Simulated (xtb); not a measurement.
**C2H6O3 (SMILES OCC(O)O), step by step**

Aim: an optimisation with harmonic vibrations (singlet C2H6O3, GFN1-xTB), then an optimisation with harmonic vibrations (doublet SbHF, GFN1-xTB), then an optimisation with harmonic vibrations (doublet C2H7FO3Sb, GFN1-xTB) of C2H6O3 and its partners. 

The calculation is run with xtb 6.7.1.

## Step 1: The molecule

C2H6O3: 11 atoms, total charge 0, spin state singlet. As SMILES, `OCC(O)O`. The coordinates come from a GFN2-xTB relaxation. This is one conformer, not always the lowest. The run starts from this shape.

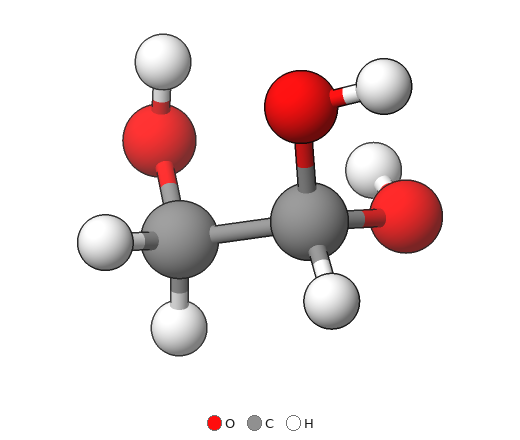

Viewed from a chosen angle; oxygen red, carbon grey, hydrogen white.

## Step 2: An optimisation with harmonic vibrations at GFN1-xTB (run 1)

Contents of .CHRG:

```
0
```

Contents of .UHF:

```
0
```

Contents of struc.tmol:

```
$coord
     -2.846759023181     -0.047810070953      1.421470888205  o
     -0.378474348240     -0.997586421190      1.646329399774  c
      1.175352957733     -0.166957303111     -0.658890807873  c
      1.295331669386      2.489865347284     -0.544033254019  o
      0.048395886052     -0.973586899407     -2.888181819833  o
     -2.710037338065      1.770597789729      1.321957910482  h
      0.543976562235     -0.325958859237      3.374994166798  h
     -0.525948575006     -3.053211602297      1.687582121075  h
      3.083673987426     -0.988572427575     -0.617108963258  h
      2.079473524799      3.109449851765     -2.066774565242  h
     -1.765023097662     -0.816210507748     -2.677326178847  h
$end
```

Launch:

```
$ xtb struc.tmol --gfn 1 --ohess tight -P 1 > struc.out 2> xtb.err
```

Log:

```text
* xtb version 6.7.1
[...]
          :  # basis functions                  32          :
[...]
          :  # electrons                        32          :
[...]
          :  Hamiltonian                  GFN1-xTB          :
[...]
          :  net charge                          0          :
          :  unpaired electrons                  0          :
[...]
   *** convergence criteria satisfied after 9 iterations ***
[...]
   *** GEOMETRY OPTIMIZATION CONVERGED AFTER 10 ITERATIONS ***
[...]
   *** convergence criteria satisfied after 3 iterations ***
[...]
         ::                     SUMMARY                     ::
         :::::::::::::::::::::::::::::::::::::::::::::::::::::
         :: total energy             -21.568696280204 Eh    ::
         :: gradient norm              0.000162112710 Eh/a0 ::
         :: HOMO-LUMO gap              8.905573455286 eV    ::
         ::.................................................::
         :: SCC energy               -21.699714294334 Eh    ::
         :: -> electrostatic           0.130976843193 Eh    ::
         :: repulsion energy           0.133896466052 Eh    ::
         :: dispersion energy         -0.002878451923 Eh    ::
         :: halogen bond corr.         0.000000000000 Eh    ::
         :: add. restraining           0.000000000000 Eh    ::
         :: total charge               0.000000000000 e     ::
         :::::::::::::::::::::::::::::::::::::::::::::::::::::
[...]
        16        2.0000           -0.4540274             -12.3547 (HOMO)
        17                         -0.1267536              -3.4491 (LUMO)
[...]
 projected vibrational frequencies (cm⁻¹)
eigval :       -0.00    -0.00    -0.00     0.00     0.00     0.00
eigval :      121.66   241.96   297.88   363.69   430.60   451.70
eigval :      543.76   706.80   883.77   927.05  1070.22  1076.99
eigval :     1100.55  1144.53  1170.60  1215.11  1305.27  1334.11
eigval :     1351.34  1383.49  1456.96  2930.42  2957.72  3042.26
eigval :     3548.44  3580.78  3626.78
 reduced masses (amu)
   1: 13.12   2: 12.84   3: 12.80   4: 14.01   5: 13.81   6: 14.03   7: 12.51   8: 11.00
[...]
          | TOTAL ENERGY              -21.568696280204 Eh   |
          | TOTAL ENTHALPY            -21.474653189365 Eh   |
          | TOTAL FREE ENERGY         -21.510283124630 Eh   |
          | GRADIENT NORM               0.000162112927 Eh/α |
[...]
```

Standard error:

```text
normal termination of xtb
```

Run time: 0.49 s. Hardware: 1 thread of Intel Xeon 6975P-C (Granite Rapids), shared host.

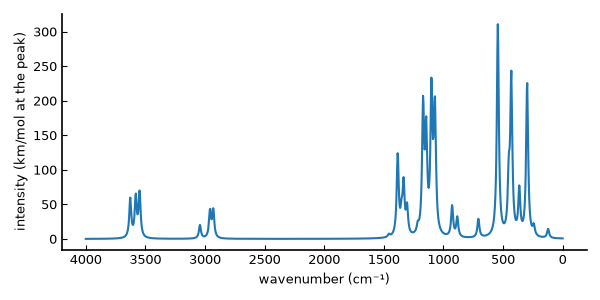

Harmonic infrared spectrum, unscaled, lines broadened by 10 cm⁻¹.

## Step 3: SbHF: an optimisation with harmonic vibrations at GFN1-xTB (run 2)

Contents of xcontrol:

```
$chrg 0
$spin 1
$end
```

Contents of mol.coord:

```
$coord
     -1.561291724166      2.079265654926     -0.644774553722  f
     -0.611893319154     -1.419751237431     -0.483580915292  sb
      2.152398055949     -0.781779697758      1.103222111557  h
$end
```

Launch:

```
$ xtb mol.coord --gfn 1 --ohess tight -I xcontrol > run.log
```

Log:

```text
* xtb version 6.7.1
[...]
          :  # basis functions                  16          :
[...]
          :  # electrons                        13          :
[...]
          :  Hamiltonian                  GFN1-xTB          :
[...]
          :  net charge                          0          :
          :  unpaired electrons                  1          :
[...]
   *** convergence criteria satisfied after 8 iterations ***
[...]
   *** GEOMETRY OPTIMIZATION CONVERGED AFTER 6 ITERATIONS ***
[...]
   *** convergence criteria satisfied after 3 iterations ***
[...]
         ::                     SUMMARY                     ::
         :::::::::::::::::::::::::::::::::::::::::::::::::::::
         :: total energy              -8.166969669789 Eh    ::
         :: gradient norm              0.000212340173 Eh/a0 ::
         :: HOMO-LUMO gap              2.784510379119 eV    ::
         ::.................................................::
         :: SCC energy                -8.171204777879 Eh    ::
         :: -> electrostatic           0.040805226753 Eh    ::
         :: repulsion energy           0.004633659762 Eh    ::
         :: dispersion energy         -0.000398551672 Eh    ::
         :: halogen bond corr.         0.000000000000 Eh    ::
         :: add. restraining           0.000000000000 Eh    ::
         :: total charge              -0.000000000000 e     ::
         :::::::::::::::::::::::::::::::::::::::::::::::::::::
[...]
         7        1.0000           -0.3553264              -9.6689 (HOMO)
         8                         -0.2529975              -6.8844 (LUMO)
[...]
     #   Z sym  total        # sym  WBO       # sym  WBO       # sym  WBO
 ---------------------------------------------------------------------------
     1   9 f    1.133 --     2 sb   1.116
     2  51 sb   2.102 --     1 f    1.116     3 h    0.986
     3   1 h    1.003 --     2 sb   0.986
 ---------------------------------------------------------------------------
[...]
 projected vibrational frequencies (cm⁻¹)
eigval :       -0.00    -0.00    -0.00    -0.00     0.00     0.00
eigval :      477.98   587.46  1900.62
 reduced masses (amu)
   1:  1.90   2: 83.01   3:109.88   4: 24.21   5: 48.14   6:120.16   7: 32.74   8:  3.21
   9:  2.05
 IR intensities (km·mol⁻¹)
   1: 21.36   2:  2.86   3:  0.85   4:  8.64   5:  9.62   6:  2.25   7: 90.35   8: 43.46
   9:622.57
[...]
          | TOTAL ENERGY               -8.166969669789 Eh   |
          | TOTAL ENTHALPY             -8.156026823199 Eh   |
          | TOTAL FREE ENERGY          -8.185914729708 Eh   |
          | GRADIENT NORM               0.000212339882 Eh/α |
[...]
```

Standard error:

```text
normal termination of xtb
```

It also wrote vibspectrum:

```text
$vibrational spectrum
#  mode     symmetry     wave number   IR intensity    selection rules
#                         cm**(-1)      (km*mol⁻¹)        IR
     1                      -0.00         0.00000          -
     2                      -0.00         0.00000          -
     3                      -0.00         0.00000          -
     4                      -0.00         0.00000          -
     5                       0.00         0.00000          -
     6                       0.00         0.00000          -
     7        a            477.98        90.34672         YES
     8        a            587.46        43.45787         YES
     9        a           1900.62       622.57242         YES
$end
```

Wall time 0.056 s (1 thread of Intel Xeon 6975P-C (Granite Rapids), shared host).

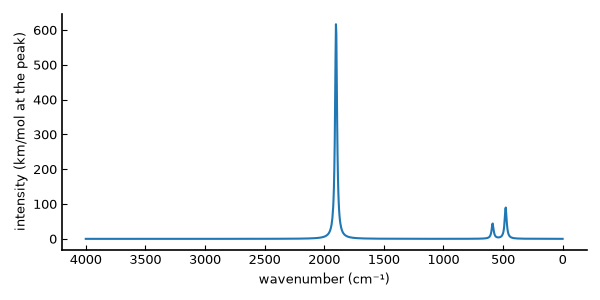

Harmonic infrared spectrum, unscaled, lines broadened by 10 cm⁻¹.

## Step 4: C2H7FO3Sb: an optimisation with harmonic vibrations at GFN1-xTB (run 3)

Contents of mol.coord:

```
$coord
     -2.846759023181     -0.047810070953      1.421470888205  o
     -0.378474348240     -0.997586421190      1.646329399774  c
      1.175352957733     -0.166957303111     -0.658890807873  c
      1.295331669386      2.489865347284     -0.544033254019  o
      0.048395886052     -0.973586899407     -2.888181819833  o
     -2.710037338065      1.770597789729      1.321957910482  h
      0.543976562235     -0.325958859237      3.374994166798  h
     -0.525948575006     -3.053211602297      1.687582121075  h
      3.083673987426     -0.988572427575     -0.617108963258  h
      2.079473524799      3.109449851765     -2.066774565242  h
     -1.765023097662     -0.816210507748     -2.677326178847  h
      1.049875143058      8.129431712789      2.264213150743  f
     -2.241989971517      8.866349312348      3.602536089464  sb
     -3.346704966712      5.864859514082      3.022163402069  h
$end
```

Launch:

```
$ xtb mol.coord --ohess tight --gfn 1 --chrg 0 --uhf 1 -P 1 | tee out.txt
```

Log:

```text
* xtb version 6.7.1
[...]
          :  # basis functions                  48          :
[...]
          :  # electrons                        45          :
[...]
          :  Hamiltonian                  GFN1-xTB          :
[...]
          :  net charge                          0          :
          :  unpaired electrons                  1          :
[...]
   *** convergence criteria satisfied after 10 iterations ***
[...]
   *** GEOMETRY OPTIMIZATION CONVERGED AFTER 89 ITERATIONS ***
[...]
   *** convergence criteria satisfied after 3 iterations ***
[...]
         ::                     SUMMARY                     ::
         :::::::::::::::::::::::::::::::::::::::::::::::::::::
         :: total energy             -29.762590984579 Eh    ::
         :: gradient norm              0.000166272389 Eh/a0 ::
         :: HOMO-LUMO gap              2.740925208162 eV    ::
         ::.................................................::
         :: SCC energy               -29.891299414904 Eh    ::
         :: -> electrostatic           0.169274943192 Eh    ::
         :: repulsion energy           0.134315252802 Eh    ::
         :: dispersion energy         -0.005606822477 Eh    ::
         :: halogen bond corr.         0.000000000000 Eh    ::
         :: add. restraining           0.000000000000 Eh    ::
         :: total charge               0.000000000000 e     ::
         :::::::::::::::::::::::::::::::::::::::::::::::::::::
[...]
        23        1.0000           -0.3560607              -9.6889 (HOMO)
        24                         -0.2553336              -6.9480 (LUMO)
[...]
 projected vibrational frequencies (cm⁻¹)
eigval :       -0.00    -0.00    -0.00    -0.00    -0.00     0.00
eigval :       17.68    46.62    96.82   118.08   133.78   203.80
eigval :      276.23   320.73   340.41   390.69   428.45   467.94
eigval :      529.84   578.27   593.27   714.32   882.19   934.51
eigval :     1070.82  1091.25  1110.31  1151.88  1179.95  1233.82
eigval :     1312.33  1328.72  1342.82  1378.50  1454.57  1905.65
eigval :     2906.75  2936.70  2954.21  3025.63  3556.92  3594.05
 reduced masses (amu)
[...]
          | TOTAL ENERGY              -29.762590984579 Eh   |
          | TOTAL ENTHALPY            -29.656613564436 Eh   |
          | TOTAL FREE ENERGY         -29.704785667067 Eh   |
          | GRADIENT NORM               0.000166265960 Eh/α |
[...]
```

Standard error:

```text
normal termination of xtb
```

Run time: 2.2 s. Hardware: 1 thread of Intel Xeon 6975P-C (Granite Rapids), shared host.

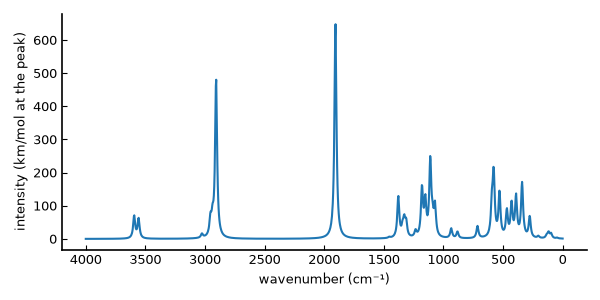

Harmonic infrared spectrum, unscaled, lines broadened by 10 cm⁻¹.

## Step 5: What came out

| quantity | value |
| --- | --- |
| run 1, GFN1-xTB: total energy at the end | -21.56870 Eh |
| run 1, GFN1-xTB: dipole moment | 1.64 D |
| run 1, GFN1-xTB: HOMO energy | -12.35 eV |
| run 1, GFN1-xTB: LUMO energy | -3.45 eV |
| run 1, GFN1-xTB: HOMO–LUMO gap | 8.91 eV |
| run 1, GFN1-xTB: dispersion energy | -7.56 kJ/mol |
| run 1, GFN1-xTB: lowest harmonic wavenumber | 122 cm⁻¹ |
| run 1, GFN1-xTB: highest harmonic wavenumber | 3627 cm⁻¹ |
| run 1, GFN1-xTB: zero-point energy | 228.9 kJ/mol |
| SbHF: total energy at the end | -8.16697 Eh |
| SbHF: dipole moment | 4.30 D |
| SbHF: HOMO energy (partly filled) | -9.67 eV |
| SbHF: LUMO energy | -6.88 eV |
| SbHF: dispersion energy | -1.05 kJ/mol |
| SbHF: lowest harmonic wavenumber | 478 cm⁻¹ |
| SbHF: highest harmonic wavenumber | 1901 cm⁻¹ |
| SbHF: zero-point energy | 17.7 kJ/mol |
| C2H7FO3Sb: total energy at the end | -29.76259 Eh |
| C2H7FO3Sb: dipole moment | 3.05 D |
| C2H7FO3Sb: HOMO energy (partly filled) | -9.69 eV |
| C2H7FO3Sb: LUMO energy | -6.95 eV |
| C2H7FO3Sb: dispersion energy | -14.72 kJ/mol |
| C2H7FO3Sb: lowest harmonic wavenumber | 18 cm⁻¹ |
| C2H7FO3Sb: highest harmonic wavenumber | 3594 cm⁻¹ |
| C2H7FO3Sb: zero-point energy | 248.9 kJ/mol |

All 27 modes (run 1, GFN1-xTB) are real, so the shape is a minimum at this level. Mulliken charges (run 1, GFN1-xTB) run from -0.59 on O4 to +0.41 on C3. All 3 modes (SbHF) are real, so the shape is a minimum at this level. All 36 modes (C2H7FO3Sb) are real, though the softest (18 cm⁻¹) is within numerical noise.
